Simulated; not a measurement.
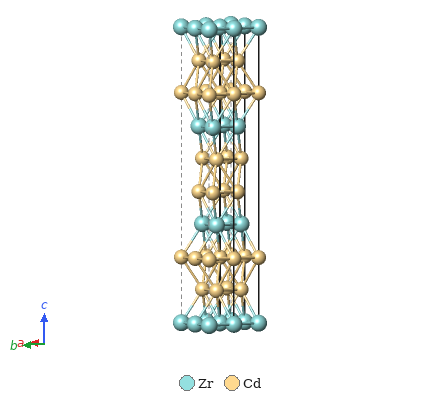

The structure; the drawing may span several cells.

Structure (in its standard cell), the end point of a relaxation with the program, DFT PBE, scalar-relativistic, plane waves, PAW; the starting structure was generated, so it need not be a known form of this composition:

```
CELL_PARAMETERS angstrom
3.11535 0.00000 0.00000
-1.55768 2.69798 0.00000
0.00000 0.00000 23.60220
ATOMIC_POSITIONS crystal
Zr 0.00000 0.00000 0.00000
Cd 0.00000 0.00000 0.77831
Cd 0.33333 0.66667 0.88836
Zr 0.66667 0.33333 0.33333
Cd 0.66667 0.33333 0.11164
Cd 0.00000 0.00000 0.22169
Zr 0.33333 0.66667 0.66667
Cd 0.33333 0.66667 0.44497
Cd 0.66667 0.33333 0.55503
```

### What does the kinematic electron diffraction pattern along [100] look like at 300 kV (B = 0.5 Å²)?

The spots form an oblique net whose two shortest vectors correspond to d = 7.87 Å and 2.68 Å, 83.5° apart. They are 0 0 3 (weak) and 0 -1 1. The pattern has symmetry 2. The lattice centring (R) removes all reflections that break −h + k + l = 3n; reflections such as 0 0 15, 0 0 21 are allowed by the space group alone, but for these atoms absent or too weak to see.

Strongest reflections with d > 1.01 Å, one of each family (|F|² from tabulated Gaussian fits of the electron scattering factors, times a small damping for the curvature of the Ewald sphere):

| hkl | d (Å) | I (strongest = 100) |
| --- | --- | --- |
| 0 0 9 | 2.622 | 100 |
| 0 1 -4 | 2.454 | 63 |
| 0 1 5 | 2.342 | 60 |
| 0 0 18 | 1.311 | 25 |
| 0 1 -13 | 1.506 | 23 |
| 0 1 14 | 1.430 | 23 |

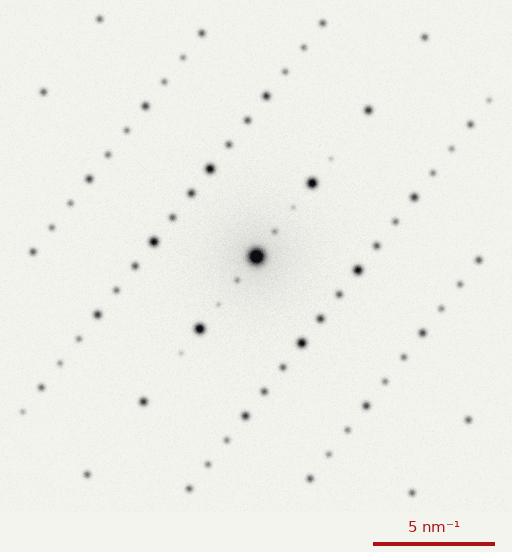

Calculated pattern, seen from the source side with [100] pointing towards the source.

Time and hardware: the PBE cell relaxation behind this (3 atoms in its input) needed 2 min (wall time) on one thread of Intel Xeon 6975P-C (Granite Rapids), with a peak memory of 1.1 GiB. Launch command: `dft run input.yaml --threads 1 --pin off --max-ram 2560MiB --backend cpu --events-out ev --progress --plain --runs-dir out`. The host was shared, so the time is rough. The program was a development build.
